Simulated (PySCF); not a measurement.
**C3H10O2Si2: density, localisation and related maps**

```yaml
atoms:
  - { symbol: C, position_ang: [3.0998, -0.7005, 0.6527] }
  - { symbol: O, position_ang: [1.7466, -0.5304, 0.9845] }
  - { symbol: C, position_ang: [1.0269, 0.2332, 0.0371] }
  - { symbol: Si, position_ang: [-0.7140, 0.3720, 0.8081] }
  - { symbol: C, position_ang: [-2.0045, 1.3328, -0.2777] }
  - { symbol: O, position_ang: [-3.0336, 0.3359, -0.3624] }
  - { symbol: Si, position_ang: [-2.5002, -1.0520, 0.3581] }
  - { symbol: H, position_ang: [3.6154, 0.2663, 0.5881] }
  - { symbol: H, position_ang: [3.5460, -1.2992, 1.4444] }
  - { symbol: H, position_ang: [3.2103, -1.2210, -0.3071] }
  - { symbol: H, position_ang: [1.0368, -0.2664, -0.9415] }
  - { symbol: H, position_ang: [1.5055, 1.2138, -0.0981] }
  - { symbol: H, position_ang: [-0.5420, 1.0539, 2.1017] }
  - { symbol: H, position_ang: [-2.4378, 2.2248, 0.1769] }
  - { symbol: H, position_ang: [-1.6997, 1.5950, -1.2940] }
  - { symbol: H, position_ang: [-2.4186, -2.1221, -0.6422] }
  - { symbol: H, position_ang: [-3.4441, -1.4241, 1.4109] }
```

Geometry: GFN2-xTB.

All numbers below come from wB97X-D/def2-SVPD, SCF density, gas phase (PySCF 2.14.0).

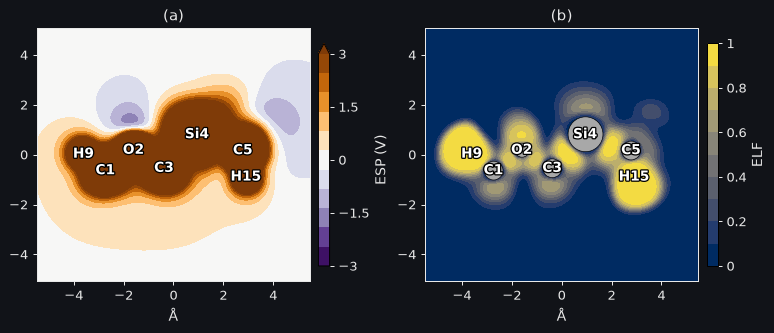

Figure 1. (a) electrostatic potential; (b) electron localisation function on the plane of atoms C1, O2 and C3. Grey discs cover the atomic cores in the ELF map.

### Interpret the plot.

- Atoms in the plane: C, O, Si and H.
- C–O (1.40 Å): the ELF peaks at about 0.90 between the atoms (a shared but strongly polarised pair).
- C–Si (1.91 Å): the ELF peaks at about 1 between the atoms; localised, covalent bonding.
- C–H (1.09 Å): the ELF climbs to about 1 towards the hydrogen, as it does in any bond to H; a covalent bond by its length.
- The ELF also peaks beside O2, away from the bonds: lone-pair regions.
- In this plane, outside the dense part of the molecule, the potential is most negative (−1.6 V) near O2.

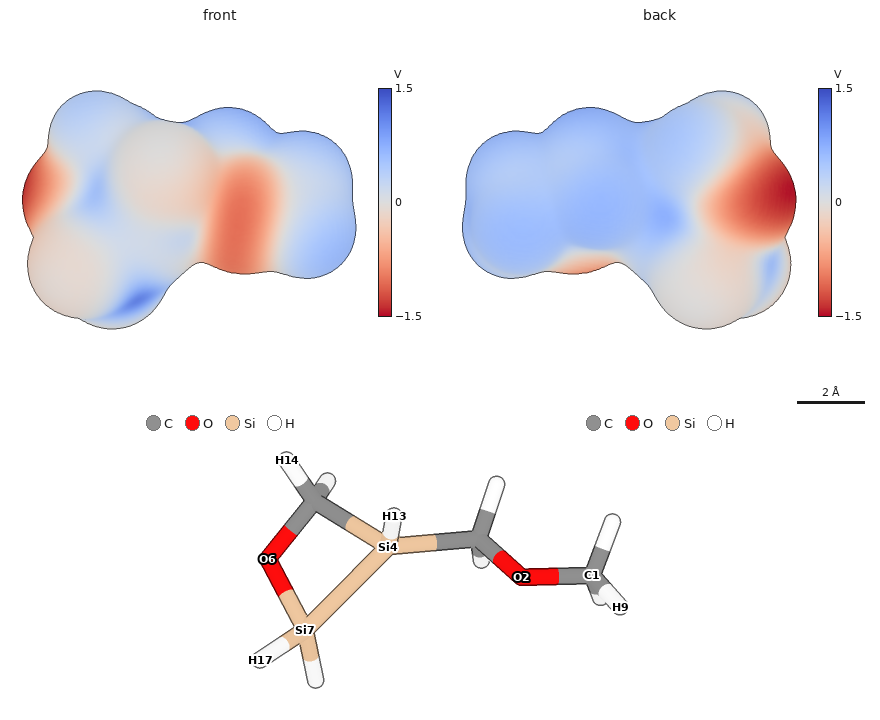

Figure 2. The electrostatic potential painted on the density surface at 0.001 e/bohr³, seen from the front and from behind; red is negative and blue positive. The bare structure is drawn below in the same view.

### Which sites attract a positive test charge, and which a negative one?

A positive charge is drawn to the negative regions and a negative charge to the positive ones. The most negative region (about −1.4 V) lies over O6, the most positive (about +0.9 V) over Si7. O6 is a likely acceptor of a hydrogen bond.

### How polar is the molecule by this calculation?

Its dipole moment is 2.60 D.

The TDDFT wB97X-D/def2-SVPD run behind this (17 atoms in its input) took 73 s (wall time) on one thread of Arm Neoverse V1, with a peak memory of 1 GiB. The host was shared with other jobs, which can slow a run.
